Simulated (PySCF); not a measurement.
# NMR shielding calculation, with input and output: C2H5Ge2NO

- system: C2H5Ge2NO
- method: GIAO WP04/pcSseg-1 NMR shielding, non-relativistic, gas phase (PySCF 2.14.0)

The geometry comes from this level: PBE0-D3(BJ)/def2-SVP. Figures and captions count atoms from 1; the log counts them from 0 in places.

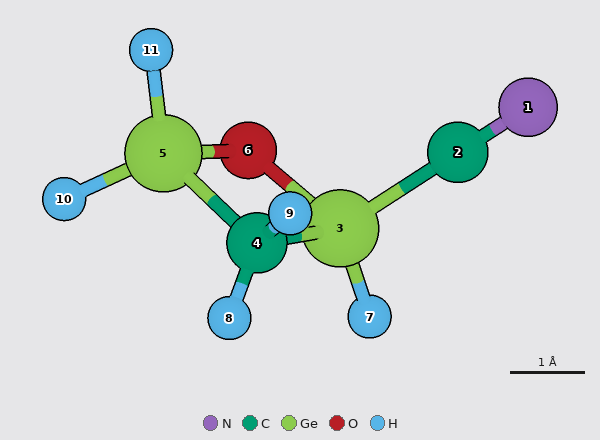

**Figure 1.** The input geometry (ball-and-stick view, seen at a tilt; atoms are numbered from 1 in the order of the input). Sticks mark near contacts. Bond lengths as drawn: C–Ge 1.93 to 1.98 Å, C–H 1.10 Å, C–N 1.16 Å, Ge–H 1.53 to 1.54 Å and Ge–O 1.79 to 1.82 Å.

## Results in brief

- outcome: converged
- total energy: −4389.653243 hartree
- HOMO: −9.74 eV
- LUMO: −3.16 eV
- dipole moment: 4.92 D
- isotropic shielding, N: −99.5 ppm
- isotropic shielding, C: 50.5 to 147.6 ppm
- isotropic shielding, Ge: 1259.6 to 1306.1 ppm
- isotropic shielding, O: 211.8 ppm
- isotropic shielding, H: 26.3 to 29.5 ppm
- hardware: 1 CPU thread, shared host
- wall time: 22 s
- peak memory: 0.94 GiB

## Notes

Spin–orbit coupling is left out, which matters for the heavy atoms.

## Input
```
{"job": {"kind": "nmr", "xc": "WP04", "basis": "pcSseg-1", "pop": false}, "charge": 0, "multiplicity": 1}
N      3.522052    -0.287695     0.204794
C      2.420165    -0.503675    -0.084616
Ge     0.567816    -0.861194    -0.502027
C     -0.630736    -0.301620     0.948557
Ge    -1.223822     1.126792    -0.290412
O     -0.081385     0.450526    -1.540426
H      0.487984    -2.250555    -1.140305
H     -1.401613    -1.035699     1.222051
H     -0.110772     0.044063     1.852918
H     -2.677071     1.030106    -0.783666
H     -0.833492     2.561751     0.096548
```

The first line tells a small driver script what to run in PySCF; the rest is the geometry in Å.

Command:
```bash
OMP_NUM_THREADS=1 python <driver script> task.json out
```

## Output
```
coarse grid: 47856 points
cycle   1  E = -4389.2744508157  dE = -5.081e-01  |g| = 1.463e+00  |ddm| = 3.425e+00
cycle   2  E = -4386.7365531129  dE =  2.538e+00  |g| = 3.439e+00  |ddm| = 3.815e+00
cycle   3  E = -4389.5872183137  dE = -2.851e+00  |g| = 5.080e-01  |ddm| = 3.384e+00
cycle   4  E = -4389.6248532253  dE = -3.763e-02  |g| = 3.552e-01  |ddm| = 7.215e-01
cycle   5  E = -4389.6518188528  dE = -2.697e-02  |g| = 7.491e-02  |ddm| = 3.093e-01
cycle   6  E = -4389.6529606857  dE = -1.142e-03  |g| = 3.930e-02  |ddm| = 8.082e-02
cycle   7  E = -4389.6531837469  dE = -2.231e-04  |g| = 2.176e-02  |ddm| = 3.028e-02
cycle   8  E = -4389.6532866985  dE = -1.030e-04  |g| = 4.270e-03  |ddm| = 1.413e-02
cycle   9  E = -4389.6532896923  dE = -2.994e-06  |g| = 7.928e-04  |ddm| = 2.869e-03
final grid: 97552 points
cycle  10  E = -4389.6532420627  dE =  3.795e-07  |g| = 1.643e-03  |ddm| = 2.068e-03
cycle  11  E = -4389.6532396633  dE =  2.399e-06  |g| = 3.849e-03  |ddm| = 3.729e-03
cycle  12  E = -4389.6532425771  dE = -2.914e-06  |g| = 3.778e-04  |ddm| = 2.569e-03
cycle  13  E = -4389.6532426057  dE = -2.863e-08  |g| = 1.267e-04  |ddm| = 2.659e-04
cycle  14  E = -4389.6532426090  dE = -3.277e-09  |g| = 1.947e-05  |ddm| = 7.841e-05
cycle  15  E = -4389.6532426091  dE = -8.822e-11  |g| = 3.247e-06  |ddm| = 1.645e-05
```

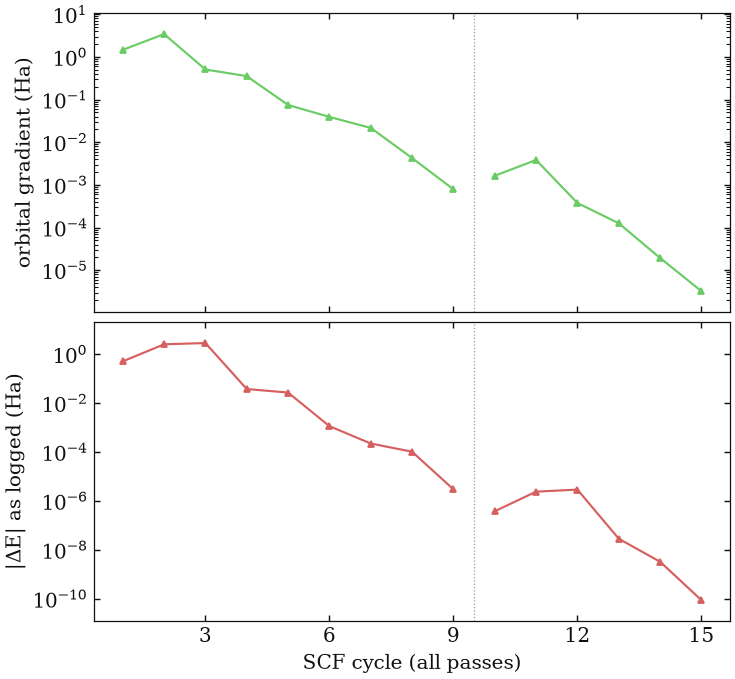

**Figure 2.** Convergence of the self-consistent field: orbital gradient and size of the energy change against the SCF cycle. The dotted line marks the change from a coarse to the final integration grid. The first 9 cycles use a coarse grid, the final grid takes over at cycle 10, and the field converges after 15 cycles in all.

```
converged SCF energy = -4389.6532426091

GIAO shielding tensors (ppm)
atom      isotropic    diamagn.    paramagn.     s11        s22        s33       span
  0 N      -99.485     337.534    -437.018   -299.465   -294.073    295.085    594.550
  1 C       50.451     265.604    -215.153    -70.147    -69.022    290.520    360.666
  2 Ge    1306.071    2760.699   -1454.628   1136.120   1333.939   1448.154    312.034
  3 C      147.555     258.691    -111.137     91.479    170.154    181.031     89.552
  4 Ge    1259.617    2761.513   -1501.896   1159.335   1197.676   1421.840    262.505
  5 O      211.788     409.763    -197.975    147.310    186.268    301.786    154.476
  6 H       26.300      27.401      -1.101     19.918     21.392     37.591     17.673
  7 H       29.536      30.469      -0.933     25.470     26.894     36.243     10.772
  8 H       29.398      31.549      -2.151     25.464     26.892     35.839     10.375
  9 H       26.426      28.493      -2.067     20.728     21.412     37.136     16.408
 10 H       26.294      28.985      -2.690     20.601     21.496     36.786     16.185
```

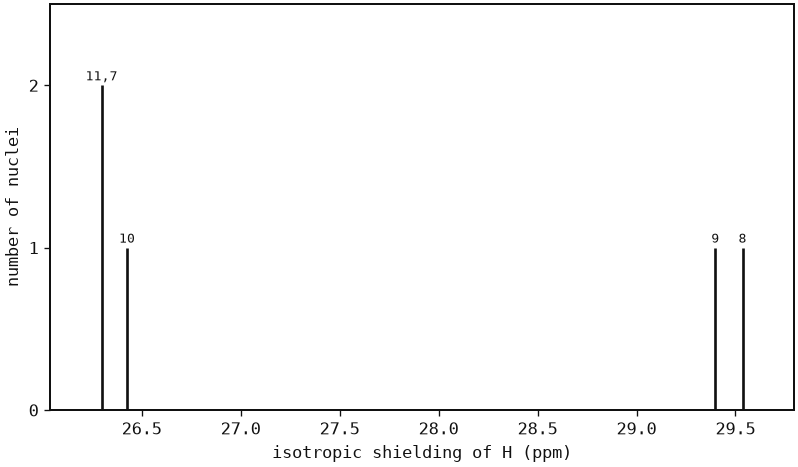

**Figure 3.** Isotropic shieldings of the hydrogen nuclei in this fixed geometry, labelled by atom number; shielding grows to the right, so chemical shift grows to the left. The least shielded is H11 (26.3 ppm), the most shielded H8 (29.5 ppm).

Hardware used: one thread of Arm Neoverse V1. The machine was shared with other jobs.
